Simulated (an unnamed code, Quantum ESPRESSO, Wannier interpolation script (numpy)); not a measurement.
# Berry curvature and Hall response of 1 ML Fe on Ir(001), 1 substrate layers, part 2 of 2

How large a transverse current does the Berry curvature of 1 ML Fe on Ir(001), 1 substrate layers drive, and how does it follow the filling?

unnamed code; PBE, plane waves, spinors with spin–orbit coupling; Wannier interpolation.

So far. Step 2 (Self-consistent run): The run ends ferromagnetic, in the typed pattern.

## 4. Sums over the zone

Level of this step: Wannier interpolation of PBE plane-wave DFT on spinors with spin-orbit coupling, norm-conserving fully relativistic potentials; rigid bands, intrinsic parts; majority spin along the axis (Wannier interpolation script (numpy)).

The Berry curvature peaks sharply where spin–orbit coupling splits states near the Fermi energy, so the sum is repeated on finer meshes, and a temperature smooths the occupation step.

A script picks the subspace from the projections, lowers the spread by a short descent, and takes spin and orbital operators from the orthonormalised projections. Pairs of states closer than 0.02 eV are damped in the spin and orbital sums (the key broadening serves the optics alone). Meshes are rounded to multiples of the Wannier mesh, and the results are averaged over the point group, which imposes its zeros and equalities. The tops of the windows are set anew from the energies on the Wannier mesh. The cell holds 15.8 Å along the normal, vacuum included. Logs give S/cm of that cell; tables and results give the sheet's conductance, and components with a current or field along the normal have no meaning. The axis is that of the majority spin, which the programs print as a positive magnetization.

Input file berry.in:

```
seed = w
model = projections
fermi_energy = 1.35181
temperature = 200
threads = 2
electrons = 17
moments = 0.000 -0.000 0.200  -0.000 -0.000 2.850
meshes = 60 60 1  130 130 1  195 195 1
reduce_mesh = true
outer_window = -6.59 39.17
frozen_window = -6.59 4.35
subspace_iterations = 15
spread_steps = 150
start = atomic
broadening = 0.1
plane = -0.5 -0.5 -0.0  1 0 0  0 1 0
plane_points = 61
node_window = 0.2
node_mesh = 14
tight_binding_limit = true
bands_file = bands.tsv
path = 0 0 0  0 0.5 0  0.5 0.5 0  0 0 0
check_window = 1.5
```

Command:

```console
> python berry.py berry.in
```

The log of the run:

```text
Wannier interpolation of Berry-phase quantities

 bands 163, functions 36, k-points 25 (5 5 1), neighbours 6
 states in the outer window: 132 to 146; frozen: 22 to 26
 subspace: Omega_I = 28.9825 A^2 after 15 iterations; least singular value of the projections 8.95e-02; spread descent 57 steps; share on the trial orbitals 0.9641
 total spread 40.0152 A^2
   n      centre (A)                     spread (A^2)
   1    0.0000    0.0000    7.6631     1.2856
   2    0.0000    0.0000    7.6735     1.2927
   3    0.0000    0.0000    5.8174     1.2553
   4    0.0000    0.0000    5.8202     1.2661
   5    0.0000    0.0000    6.5540     1.5740
   6    0.0000    0.0000    6.5609     1.5839
[...]
sums are averaged over 8 operations of the point group (4 with time reversal)
 Fermi level of the model for 17 electrons at 200 K: 1.3545 eV (+3 meV from the typed one)

 bands on the path within 1.5 eV of the Fermi level: miss against the run's own, r.m.s. 10.9 meV, largest 53 meV (828 levels)
 model ready after 15 s

 anomalous Hall conductivity at the Fermi level (S/cm)
   mesh            T = 0: yz          zx          xy    |  T: yz          zx          xy       seconds   points summed
   60   60    1          0.0         0.0      -341.0  |         0.0         0.0      -250.3      10.4      3600
  130  130    1          0.0         0.0      -493.2  |         0.0         0.0      -218.8       7.2      2625
  195  195    1          0.0         0.0      -121.0  |         0.0         0.0      -198.7      14.2      5250
 mesh 60 60 1: spin Hall z:xy x:yz y:zx     340.8      -2.0     -55.0; orbital     517.8    -240.5     551.1; Nernst   0.000   0.000   1.370
 mesh 130 130 1: spin Hall z:xy x:yz y:zx     350.7      -1.8     -56.8; orbital     547.6    -240.1     600.6; Nernst   0.000   0.000   1.611
 mesh 195 195 1: spin Hall z:xy x:yz y:zx     346.1      -1.8     -58.0; orbital     540.8    -240.3     586.4; Nernst   0.000   0.000   1.671
 without the off-diagonal position elements, mesh 130 130 1, at T:         0.0         0.0      -214.0
 largest part removed by the averaging on the shifted mesh 60 60 1 (noise of model and mesh): ahc 3, shc 7, ohc 61

 at the Fermi level, T = 200 K: states below 17.000, density of states 3.410 /eV a cell
 anomalous Nernst conductivity yz zx xy (A/(m K)):     0.000     0.000     1.671
 plasma energies xx yy zz (eV):    3.368    3.368    0.000
 spin moment of the model (muB):    0.000    0.000    3.247
 orbital moment about the atoms (muB):   0.0000   0.0000   0.0237
 spin Hall conductivity ((hbar/e) S/cm); rows current, columns field
   x         0.0        0.0        0.0
             0.0        0.0       -1.8
             0.0       58.0        0.0
   y         0.0        0.0        1.8
             0.0        0.0        0.0
           -58.0        0.0        0.0
   z         0.0      346.1        0.0
          -346.1        0.0        0.0
             0.0        0.0        0.0
 orbital (atom-centred) Hall conductivity ((hbar/e) S/cm); rows current, columns field
   x         0.0        0.0        0.0
             0.0        0.0     -240.3
             0.0     -586.4        0.0
   y         0.0        0.0      240.3
             0.0        0.0        0.0
           586.4        0.0        0.0
   z         0.0      540.8        0.0
          -540.8        0.0        0.0
             0.0        0.0        0.0
 Berry curvature dipole D_ab:   0.0000  -0.0133   0.0000   0.0133   0.0000   0.0000   0.0000   0.0000   0.0000

[...]
curvature map on 61 x 61 points: largest |Omega| x y z (A^2)       27.8       27.8      842.8

 touching points of neighbouring bands within 0.2 eV: 0 found (1 s; the search isn't exhaustive)
    k (fractional)              lower band  E-EF (eV)  Chern number

 done after 58 s
```

Wall time 59 s (2 threads of Arm Neoverse N1, shared host); peak memory 0.35 GiB; 99 s of CPU time.

The model follows the run's bands within 1.5 eV of the Fermi energy to 11 meV r.m.s. and 53 meV at worst, inside the 50 and 400 meV that were set as limits.

Wannier model against the run's bands. Electronic bands along the path, in eV, zero at the Fermi level of the self-consistent run; # counts the bands kept:

```
point    #14    #15    #16    #17   #18   #19   #20   #21
    Γ  -1.06  -0.91  -0.73  -0.15  0.08  0.35  0.89  0.89
    X  -0.83  -0.43  -0.39  -0.34  0.32  0.52  1.36  1.60
    M   0.43   0.47   1.05   1.35  1.82  2.48  2.64  3.77
    Γ  -1.06  -0.91  -0.73  -0.15  0.08  0.35  0.89  0.89
```

The same for DFT:

| point | #14 | #15 | #16 | #17 | #18 | #19 | #20 | #21 |
| --- | --- | --- | --- | --- | --- | --- | --- | --- |
| Γ | -1.06 | -0.91 | -0.73 | -0.15 | 0.08 | 0.35 | 0.89 | 0.89 |
| X | -0.83 | -0.43 | -0.37 | -0.36 | 0.33 | 0.56 | 1.36 | 1.60 |
| M | 0.40 | 0.44 | 1.06 | 1.35 | 1.83 | 2.47 | 2.64 | 3.63 |
| Γ | -1.06 | -0.91 | -0.73 | -0.15 | 0.08 | 0.35 | 0.89 | 0.89 |

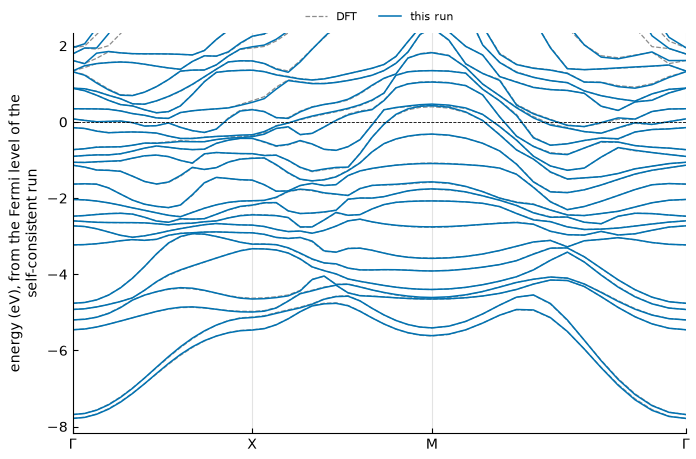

Electronic bands along the path; dashed: DFT.

On the meshes from coarse to fine the Hall conductance at 200 K reads -1.019, -0.891 and -0.809 e²/h. The last step changes it by about 10 %, so the sum is not converged.

On the meshes from coarse to fine the spin Hall component z:xy at 200 K reads 1.388, 1.428 and 1.410 (hbar/e) e²/h. The last step changes it by about 1 %, so at the Fermi energy the sum has settled for this model.

T = 200 K, mesh [195, 195, 1]. Anomalous Hall conductivity, xy against shift of the Fermi energy, zero at the neutral filling:

```csv
shift of the Fermi energy (eV),"anomalous Hall conductivity, xy (e²/h)"
-1.50,3.29
-1.25,3.76
-1.00,2.21
-0.75,-3.29
-0.50,-4.03
-0.25,-1.55
0.00,-0.809
0.25,-4.07
0.50,-0.946
0.75,-0.187
1.00,2.93
1.25,0.298
1.50,2.11
```

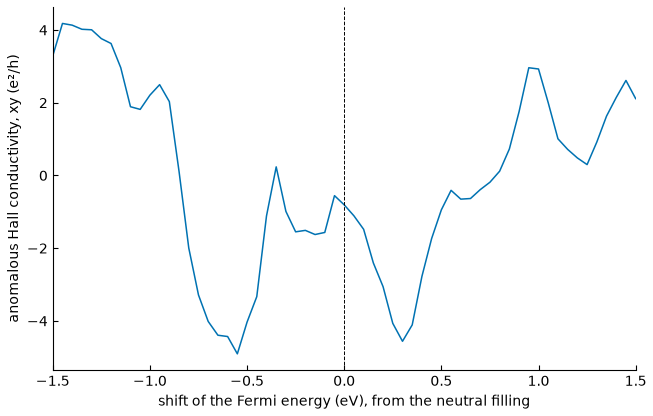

Anomalous Hall conductivity, xy against shift of the Fermi energy.

T = 200 K, mesh [195, 195, 1]. Table of spin Hall conductivity, z:xy by shift of the Fermi energy, zero at the neutral filling:

```csv
shift of the Fermi energy (eV),"spin Hall conductivity, z:xy ((hbar/e) e²/h)"
-1.4,-0.213
-1.2,-0.213
-1.0,-0.321
-0.8,0.134
-0.6,1.49
-0.4,1.83
-0.2,0.282
0.0,1.41
0.2,-0.087
0.4,0.222
0.6,-0.127
0.8,-0.187
1.0,-0.323
1.2,-0.759
1.4,0.308
```

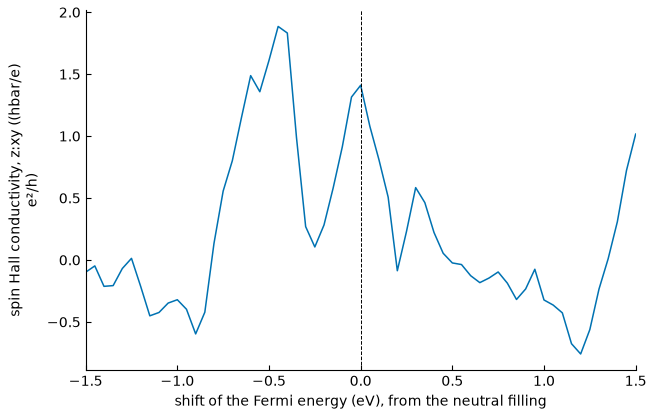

Spin Hall conductivity, z:xy, plotted against shift of the Fermi energy.

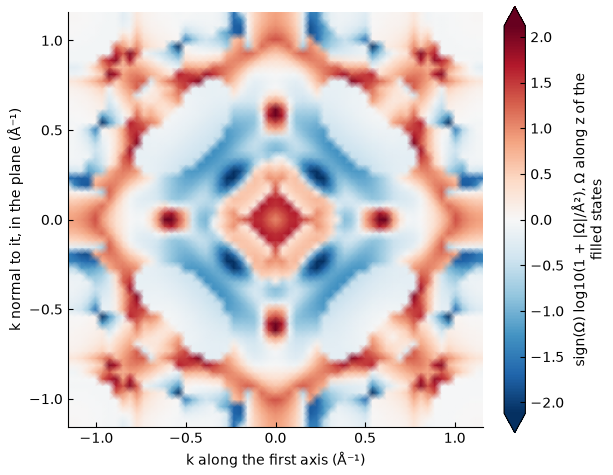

Sign(Ω) log10(1 + |Ω|/Å²), Ω along z of the filled states over k along [1.0, 0.0, 0.0] and k along [0.0, 1.0, 0.0].

## 5. The same on the program's own minimised functions

The Hall conductivity doesn't hang on the choice of functions if both span the same states, so a second set is a check.

Input file berry.in:

```
seed = w
model = tb_file
fermi_energy = 1.35181
temperature = 200
threads = 2
electrons = 17
moments = 0.000 -0.000 0.200  -0.000 -0.000 2.850
meshes = 60 60 1  130 130 1
all_quantities = false
reduce_mesh = true
bands_file = bands.tsv
path = 0 0 0  0 0.5 0  0.5 0.5 0  0 0 0
check_window = 1.5
```

Command:

```console
> python berry.py berry.in
```

The log of the run:

```text
Wannier interpolation of Berry-phase quantities

 model read from w_tb: 36 functions, 49 lattice vectors, mesh 5 5 1
 total spread 33.4431 A^2
   n      centre (A)                     spread (A^2)
   1    0.0041   -0.0070    7.4705     1.0721
   2    0.3908   -0.3923    7.5818     1.1685
   3    0.1642    0.1763    5.8252     1.3214
   4   -0.1858   -0.1605    5.8290     1.3200
   5   -0.5933   -0.3924    6.7359     1.2598
   6    0.6093   -0.1765    6.7178     1.2634
[...]
sums are averaged over 8 operations of the point group (4 with time reversal)
 Fermi level of the model for 17 electrons at 200 K: 1.3552 eV (+3 meV from the typed one)

 bands on the path within 1.5 eV of the Fermi level: miss against the run's own, r.m.s. 10.2 meV, largest 58 meV (830 levels)
 model ready after 1 s

 anomalous Hall conductivity at the Fermi level (S/cm)
   mesh            T = 0: yz          zx          xy    |  T: yz          zx          xy       seconds   points summed
   60   60    1          0.0         0.0      -953.7  |         0.0         0.0      -391.7       4.3      3600
  130  130    1          0.0         0.0      -324.2  |         0.0         0.0      -172.4       3.1      2625
 largest part removed by the averaging on the shifted mesh 60 60 1 (noise of model and mesh): ahc 1

 at the Fermi level, T = 200 K: states below 16.998, density of states 3.424 /eV a cell
 anomalous Nernst conductivity yz zx xy (A/(m K)):     0.000     0.000     0.908

[...]
done after 9 s
```

It took 9.4 s on 2 threads; peak memory 0.12 GiB.

Read from the output:

```yaml
miss_along_the_path_near_the_fermi_energy_r_m_s: 0.01018 eV
total_spread: 33.44 Å²
```

On the same mesh the Hall value goes from -0.891 to -0.702 e²/h, a change of 21 %, on a mesh that isn't converged, so noise and choice aren't told apart. The Nernst value goes from 2.5 to 1.4 nA/K.

## 6. Another try

One choice of the model is changed to see whether the results hang on it: no averaging over the point group.

Input file berry.in:

```
seed = w
model = projections
fermi_energy = 1.35181
temperature = 200
threads = 2
electrons = 17
moments = 0.000 -0.000 0.200  -0.000 -0.000 2.850
meshes = 60 60 1
outer_window = -6.59 39.17
frozen_window = -6.59 4.35
subspace_iterations = 15
spread_steps = 150
start = atomic
broadening = 0.1
symmetrise = false
reduce_mesh = false
bands_file = bands.tsv
path = 0 0 0  0 0.5 0  0.5 0.5 0  0 0 0
check_window = 1.5
```

Command:

```console
> python berry.py berry.in
```

The log of the run:

```text
Wannier interpolation of Berry-phase quantities

 bands 163, functions 36, k-points 25 (5 5 1), neighbours 6
 states in the outer window: 132 to 146; frozen: 22 to 26
 subspace: Omega_I = 28.9825 A^2 after 15 iterations; least singular value of the projections 8.95e-02; spread descent 57 steps; share on the trial orbitals 0.9641
 total spread 40.0152 A^2
   n      centre (A)                     spread (A^2)
   1    0.0000    0.0000    7.6631     1.2856
   2    0.0000    0.0000    7.6735     1.2927
   3    0.0000    0.0000    5.8174     1.2553
   4    0.0000    0.0000    5.8202     1.2661
   5    0.0000    0.0000    6.5540     1.5740
   6    0.0000    0.0000    6.5609     1.5839
[...]
sums are averaged over 1 operations of the point group (0 with time reversal)
 Fermi level of the model for 17 electrons at 200 K: 1.3549 eV (+3 meV from the typed one)

 bands on the path within 1.5 eV of the Fermi level: miss against the run's own, r.m.s. 10.9 meV, largest 53 meV (828 levels)
 model ready after 17 s

 anomalous Hall conductivity at the Fermi level (S/cm)
   mesh            T = 0: yz          zx          xy    |  T: yz          zx          xy       seconds   points summed
   60   60    1         -3.5        -0.5      -347.6  |        -3.2         0.3      -248.2      10.4      3600
 mesh 60 60 1: spin Hall z:xy x:yz y:zx     338.2      -1.2     -49.0; orbital     466.2    -241.0     612.1; Nernst  -0.005   0.011   1.388
 largest part removed by the averaging on the shifted mesh 60 60 1 (noise of model and mesh): ahc 0, shc 0, ohc 0

 at the Fermi level, T = 200 K: states below 17.000, density of states 3.420 /eV a cell
 anomalous Nernst conductivity yz zx xy (A/(m K)):    -0.005     0.011     1.388
 plasma energies xx yy zz (eV):    3.675    3.008    0.000
 spin moment of the model (muB):    0.000    0.000    3.247
 orbital moment about the atoms (muB):  -0.0002  -0.0001   0.0229
 spin Hall conductivity ((hbar/e) S/cm); rows current, columns field
   x        -2.9       -5.8        0.0
            -0.9       -7.1       -1.2
             0.8       59.9       -0.1
   y        -0.2        1.7        3.0
            -5.3       -6.9        0.0
           -49.0       -1.0        0.3
   z         0.1      338.2        0.4
          -343.8       -0.8        0.2
             3.3        3.4        0.0
 orbital (atom-centred) Hall conductivity ((hbar/e) S/cm); rows current, columns field
   x        20.1      -22.2       -0.1
            27.6       29.6     -241.0
            -6.4     -489.2        1.0
   y       -33.3      -16.4      240.1
            -1.9       12.1        0.2
           612.1        5.4       -1.5
   z        -2.9      466.2       -0.2
          -566.3        4.5       -0.2
           -41.8        7.7       -0.1
 Berry curvature dipole D_ab:  -0.0001  -0.0302  -0.0285   0.0009  -0.0003   0.1208   0.0000   0.0000   0.0000

[...]
done after 27 s
```

It took 28 s on 2 threads; peak memory 0.35 GiB.

Numbers from this step:

```
gauge-invariant spread                             : 28.98 Å²
miss along the path near the Fermi energy, r.m.s.  : 0.01091 eV
miss along the path near the Fermi energy, largest : 0.05345 eV
total spread                                       : 40.02 Å²
```

On the same mesh the Hall value goes from -1.02 to -1.01 e²/h, a change of 0.81 %, on a mesh that isn't converged, so noise and choice aren't told apart. The Nernst value goes from 2.2 to 2.2 nA/K.

## 7. A changed input

One choice of the model is changed to see whether the results hang on it: a narrow outer window.

Changes to berry.in since step 6:

```diff
@@ -7,4 +7,4 @@
 moments = 0.000 -0.000 0.200  -0.000 -0.000 2.850
-meshes = 60 60 1
-outer_window = -6.59 39.17
+meshes = 60 60 1  130 130 1
+reduce_mesh = true
 frozen_window = -6.59 4.35
@@ -14,4 +14,3 @@
 broadening = 0.1
-symmetrise = false
-reduce_mesh = false
+outer_window = -6.59 13.06
 bands_file = bands.tsv
```

Command:

```console
> python berry.py berry.in
```

The log of the run:

```text
Wannier interpolation of Berry-phase quantities

 bands 163, functions 36, k-points 25 (5 5 1), neighbours 6
 states in the outer window: 36 to 40; frozen: 22 to 26
 subspace: Omega_I = 56.9798 A^2 after 15 iterations; least singular value of the projections 8.16e-13; spread descent 150 steps; share on the trial orbitals 0.9651
 total spread 134.5768 A^2
   n      centre (A)                     spread (A^2)
   1    0.0260    0.0195    6.3329     4.7798
   2    0.0745    0.0560    6.3137     6.4821
   3    0.0203   -0.0681    4.8741     5.5600
   4   -0.0448   -0.0152    5.4325     5.2836
   5   -0.3140   -0.0174    6.6804     9.9032
   6   -0.4735    0.0258    7.0629     9.6670
[...]
sums are averaged over 8 operations of the point group (4 with time reversal)
 Fermi level of the model for 17 electrons at 200 K: 1.3523 eV (+0 meV from the typed one)

 bands on the path within 1.5 eV of the Fermi level: miss against the run's own, r.m.s. 56.5 meV, largest 369 meV (833 levels)
 model ready after 14 s

 anomalous Hall conductivity at the Fermi level (S/cm)
   mesh            T = 0: yz          zx          xy    |  T: yz          zx          xy       seconds   points summed
   60   60    1          0.0         0.0      -474.4  |         0.0         0.0      -393.6      10.4      3600
  130  130    1          0.0         0.0      -262.8  |         0.0         0.0      -196.0       7.6      2625
 mesh 60 60 1: spin Hall z:xy x:yz y:zx     293.8      21.1       3.9; orbital     470.7    -151.8     699.4; Nernst   0.000   0.000   0.434
 mesh 130 130 1: spin Hall z:xy x:yz y:zx     352.6      25.4       0.2; orbital     381.9    -124.2     603.1; Nernst   0.000   0.000   0.577
 largest part removed by the averaging on the shifted mesh 60 60 1 (noise of model and mesh): ahc 16, shc 168, ohc 197

 at the Fermi level, T = 200 K: states below 17.001, density of states 3.180 /eV a cell
 anomalous Nernst conductivity yz zx xy (A/(m K)):     0.000     0.000     0.577
 plasma energies xx yy zz (eV):    3.206    3.206    0.000
 spin moment of the model (muB):    0.000    0.000    3.227
 orbital moment about the atoms (muB):   0.0000   0.0000   0.0115
 spin Hall conductivity ((hbar/e) S/cm); rows current, columns field
   x         0.0        0.0        0.0
             0.0        0.0       25.4
             0.0       -0.2        0.0
   y         0.0        0.0      -25.4
             0.0        0.0        0.0
             0.2        0.0        0.0
   z         0.0      352.6        0.0
          -352.6        0.0        0.0
             0.0        0.0        0.0
 orbital (atom-centred) Hall conductivity ((hbar/e) S/cm); rows current, columns field
   x         0.0        0.0        0.0
             0.0        0.0     -124.2
             0.0     -603.1        0.0
   y         0.0        0.0      124.2
             0.0        0.0        0.0
           603.1        0.0        0.0
   z         0.0      381.9        0.0
          -381.9        0.0        0.0
             0.0        0.0        0.0
 Berry curvature dipole D_ab:   0.0000  -0.0087   0.0000   0.0087   0.0000   0.0000   0.0000   0.0000   0.0000

[...]
done after 32 s
```

The job ended after 33 s (2 threads; peak memory 0.35 GiB; 51 s of CPU time).

Numbers from this step:

| Item | Value |
| --- | --- |
| gauge-invariant spread | 56.98 Å² |
| miss along the path near the Fermi energy, r.m.s. | 0.05645 eV |
| miss along the path near the Fermi energy, largest | 0.3686 eV |
| total spread | 134.6 Å² |

The miss along the path goes from 11 to 56 meV r.m.s. That is beyond the limits, so its sums don't count.

## 8. Outcome

* state: ferromagnetic
* anomalous Hall conductivity at 200 K, σ_xy: -0.809 e²/h
* anomalous Nernst conductivity at 200 K: 2.6 nA/K, in doubt
* spin Hall conductivity z:xy (spin:current,field) at 200 K: 1.41 (hbar/e) e²/h
* Wannier functions: 36, miss along the path 11 meV r.m.s. near the Fermi energy

In words: At 200 K the intrinsic Hall conductivity of the sheet is -0.809 e²/h (in doubt, see below). The spin Hall conductivity z:xy is 1.41 (hbar/e) e²/h. Within ±1.0 eV this spin Hall component is largest in size, about 1.9, with the Fermi energy shifted by -0.45 eV, and it changes sign in that range; away from zero shift the mesh wasn't checked. Two sets of Wannier functions give Hall values 21 % apart on the same mesh. In doubt: the Hall value (not converged in the mesh) and the Nernst value (on a common mesh another Wannier model of this state gives 1.43 against 2.54 for one component). A shift of the Fermi energy by ±0.1 eV moves the largest component between -1.57 and -0.556 e²/h, so doping, disorder or another functional can change it much. The curvature is concentrated in small spots (up to 843 Å² on the map), which is why the sums need dense meshes. In the results only the spin Hall component with the spin along the moments is given; where spin–orbit splittings are small, it also hangs on the damping of close pairs (0.02 eV here). Only the intrinsic part is computed; wherever there are carriers, scattering adds side-jump and skew parts of either sign. The typed magnetic state was kept; it was not shown to be the lowest, and a real sample may order otherwise. The atoms were not relaxed.

[Logs and program files are shortened in this print: banners, set-up blocks, solver, clock and traceback lines can be left out without a mark of their own.]

[Logs are printed without paths, hosts, clocks, repeated set-up lines and the standing remarks that a program may print on its own settings, such as how far it seeks lower states.]

[Hosts, paths, dates, database ids (printed as entryN), source tags and the programs' standing remarks are cut or masked in the printed files.]

[Where a cell is said to come from a database of computed structures, the database is the Materials Project.]

[Lattice constants of own cells that a recipe calls measured were typed without a cited source.]

[This study's Quantum ESPRESSO runs used version 7.5.]
